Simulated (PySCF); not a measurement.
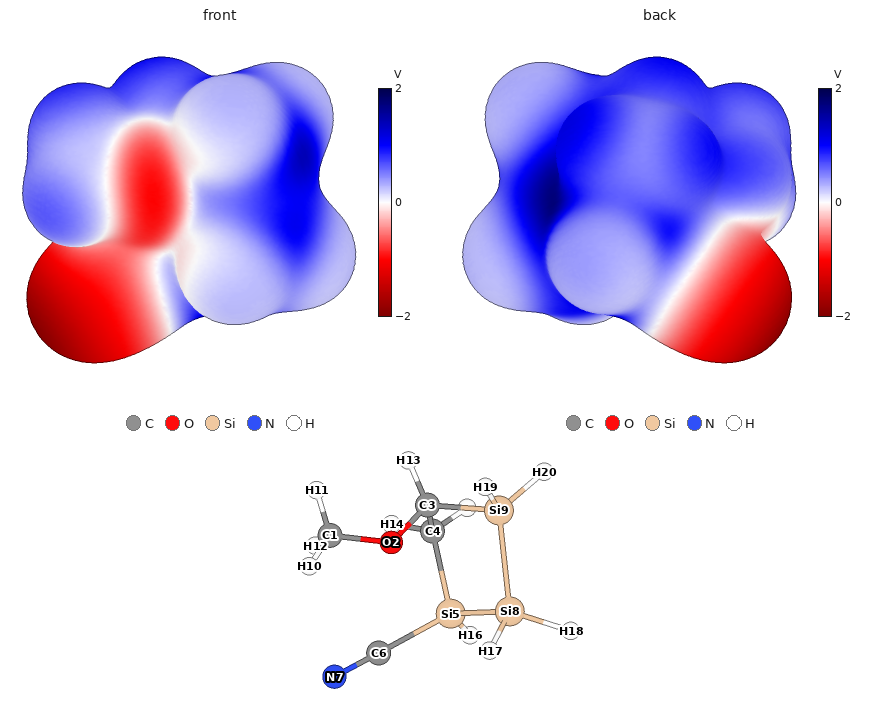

The picture shows: C4H11NOSi3. The electrostatic potential painted on the density surface at 0.002 e/bohr³, seen from the front and from behind; red is negative and blue positive. The bare structure is drawn below in the same view.

Geometry: GFN2-xTB.

Theory: PBE0/pcSseg-1, SCF density, gas phase, non-relativistic in PySCF.

| atom | x (Å) | y (Å) | z (Å) |
| --- | --- | --- | --- |
| C | -1.9002 | -1.1753 | -0.7057 |
| O | -1.1328 | -0.4083 | 0.1852 |
| C | -0.7358 | 0.8865 | -0.2847 |
| C | 0.4906 | 0.7605 | -1.1854 |
| Si | 1.7603 | -0.3761 | -0.2983 |
| C | 1.2995 | -2.1358 | -0.7292 |
| N | 0.9901 | -3.2137 | -0.9691 |
| Si | 1.3642 | 0.2228 | 1.9218 |
| Si | -0.3748 | 1.6859 | 1.4277 |
| H | -2.1239 | -2.1116 | -0.1975 |
| H | -2.8363 | -0.6609 | -0.9562 |
| H | -1.3556 | -1.3960 | -1.6290 |
| H | -1.5709 | 1.3540 | -0.8228 |
| H | 0.2110 | 0.3584 | -2.1618 |
| H | 0.9103 | 1.7519 | -1.3657 |
| H | 3.0556 | -0.2312 | -0.9870 |
| H | 1.0416 | -0.9070 | 2.7995 |
| H | 2.5463 | 0.8478 | 2.5414 |
| H | -1.6300 | 1.6577 | 2.1781 |
| H | -0.0143 | 3.1007 | 1.2359 |

### Describe the electrostatic potential map.

The most negative region (about −1.9 V, or −44 kcal/mol for a unit charge) lies over N7, the most positive (about +1.7 V, or +39 kcal/mol for a unit charge) over Si5, Si8 and Si9. N7 is a likely acceptor of a hydrogen bond.

Timing: the PBE0/pcSseg-1 NMR shielding run behind this (20 atoms in its input) took 76 s on one thread of Arm Neoverse V1, with a peak memory of 1.1 GiB. The host was shared with other jobs.
